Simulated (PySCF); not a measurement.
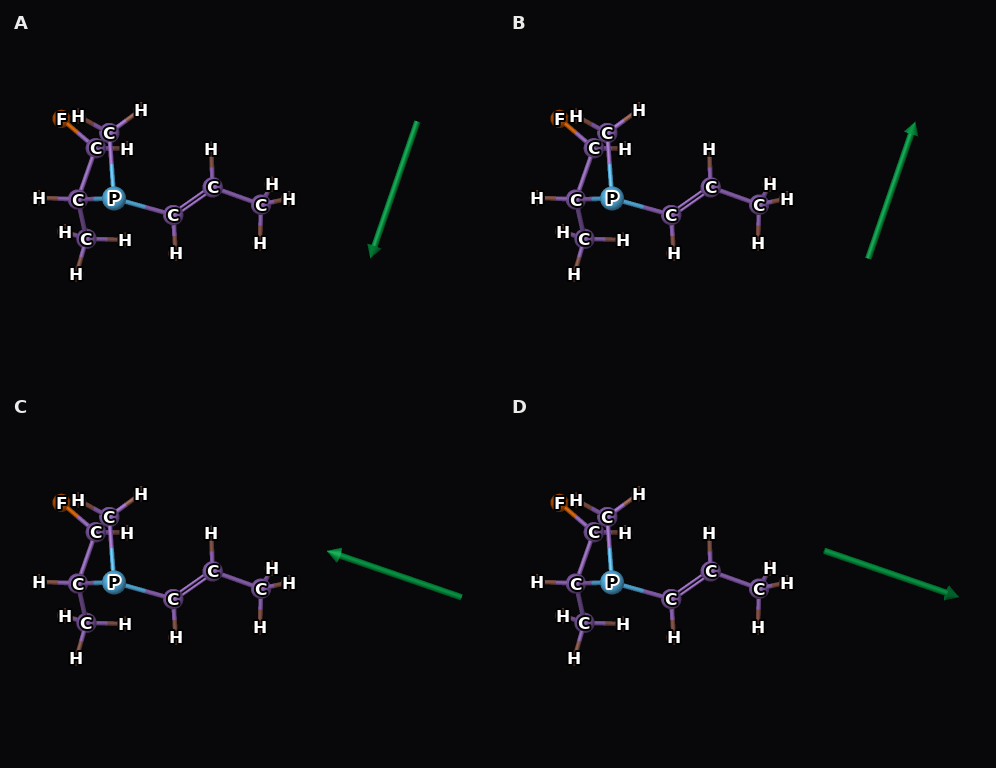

The same molecule four times, each with an arrow. The computed structure is the end point of a GFN2-xTB optimisation. No frequency run is at hand to confirm it as a minimum. Properties computed with PBE0/pcSseg-1, gas phase (PySCF 2.14.0).

Which arrow points along the dipole moment, from the negative to the positive end?

Answer. D. The dipole moment is 2.06 D.

The geometry is semi-empirical. Around P such bond lengths and angles can be off by a tenth of an ångström or more and by several degrees, and values that hang on the shape move with them.

Run time: the PBE0/pcSseg-1 NMR shielding run behind this (21 atoms in its input) needed 1.9 min of wall time on one thread (processor not recorded).
